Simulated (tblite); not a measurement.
C₄H₆N₂ (charge −1): frequency calculation

C₄H₆N₂, charge −1, multiplicity 2, SMILES CN1[CH][CH-]N=C1, computed with GFN2-xTB harmonic vibrations, gas phase (tblite 0.8.0).

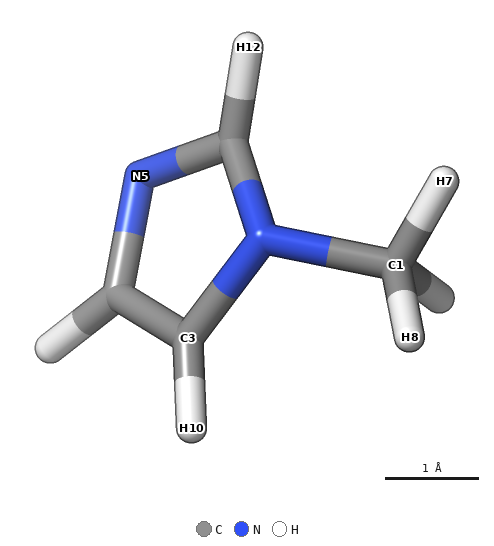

Figure 1. The structure as given in the input (stick view, seen at a tilt; atoms are numbered from 1 in the order of the input).

**Input file**
```
{"job": {"kind": "ir", "xc": "GFN2-xTB", "basis": "xTB"}, "charge": -1, "multiplicity": 2}
C     -1.610040    -0.131758    -0.075341
N     -0.264442     0.169959    -0.563867
C      0.707198    -0.872600    -0.391792
C      1.812066    -0.331578     0.228109
N      1.663706     0.975120     0.497484
C      0.396073     1.271056     0.112371
H     -2.243117     0.750185    -0.213964
H     -2.031686    -0.957652    -0.660327
H     -1.650553    -0.416727     0.994480
H      0.506528    -1.870680    -0.750622
H      2.724737    -0.856904     0.491460
H      0.096142     2.278719    -0.152153
```

The first line tells a small driver script what to run in tblite; the rest is the geometry in Å.

Run on 1 CPU thread, shared host.

Launched with:
```bash
OMP_NUM_THREADS=1 python <driver script> task.json out
```

**What the program printed**
```
mode    cm-1     km/mol
  1     120.5     21.99
  2     173.7      0.38
  3     280.4     36.10
  4     339.9     30.93
  5     371.8      5.26
  6     479.4      2.99
  7     562.4      2.69
  8     670.6     12.64
  9     763.6      0.59
 10     839.2     18.57
 11     905.7      9.80
 12     986.4      3.44
 13    1013.7      7.90
 14    1071.5      8.18
 15    1077.6     22.64
 16    1151.3     15.36
 17    1176.1      3.29
 18    1203.9      4.00
 19    1297.1     81.53
 20    1365.6    136.71
 21    1386.2     25.95
 22    1488.1     65.05
 23    1491.7     26.20
 24    1504.6      0.43
 25    2705.8    218.76
 26    2905.2    104.31
 27    2934.3     70.68
 28    2954.7    453.18
 29    2971.9    168.23
 30    3030.6    193.31
ZPE 234.609  H(298)-E 253.553  G(298)-E 156.082 kJ/mol  S 326.92 J/(mol K)
```

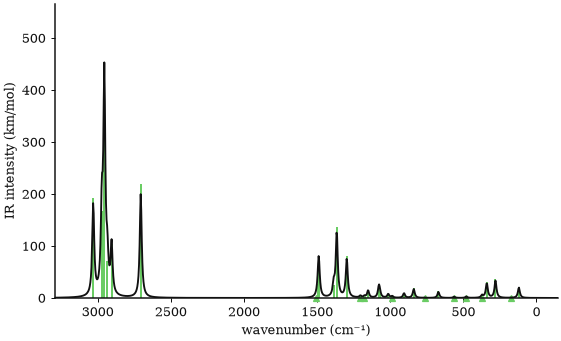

Figure 2. Harmonic infrared spectrum, unscaled: sticks (degenerate modes added up, dark ones marked on the axis) with a Lorentzian envelope of 16 cm⁻¹ full width, scaled to the tallest stick. 30 modes from 120 to 3031 cm⁻¹, none imaginary. The strongest line is at 2955 cm⁻¹ (453 km/mol).

**Key numbers**

```tsv
quantity	value
outcome	converged
total energy	−477.9382 eV
zero-point energy	56.0730 kcal/mol
peak memory	0.31 GiB
```

Timing: the GFN2-xTB harmonic vibrations run behind this (12 atoms in its input) took 0.3 s (wall time) on one thread of Intel Xeon at 2.8 GHz. The machine was shared with other jobs, which can slow a run.
